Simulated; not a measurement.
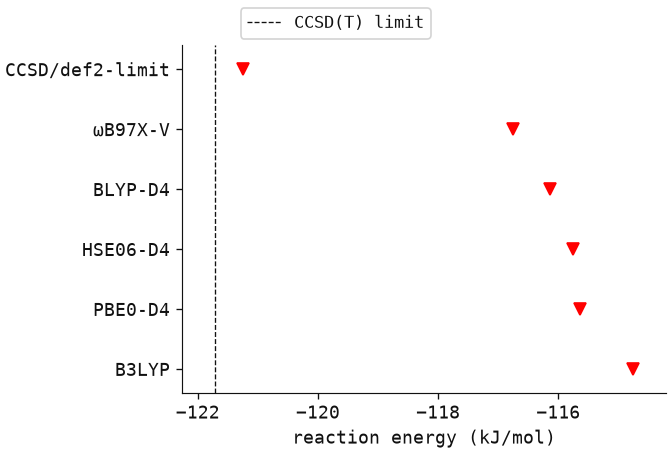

Electronic reaction energy of AlBNH₃Cl₂ (N[BH][Al]([Cl])[Cl]) + CH₄S (CS) → CH₃AlCl₂S (C[S][Al]([Cl])[Cl]) + BNH₄ (BN) (SMILES in brackets) at several levels (functionals in def2-TZVPP unless a basis is named), isolated molecules at PBE0-D4 triple-zeta geometries, minima by their frequencies, no zero-point or thermal terms. The line is frozen-core CCSD(T) at the basis limit (MP2 extrapolated from triple and quadruple zeta, plus CCSD(T) less MP2 in a smaller set). No dispersion term is added to B3LYP.

Which level comes closest to the line (CCSD(T) limit), and which misses most?

Answer. Closest CCSD/def2-limit (−121.2 kJ/mol), against −121.7 kJ/mol; farthest B3LYP (−114.8 kJ/mol).

What range do the values span, the line included?

Answer. From −121.7 kJ/mol (CCSD(T) limit) to −114.8 kJ/mol (B3LYP).

Note: one conformer of each flexible molecule.
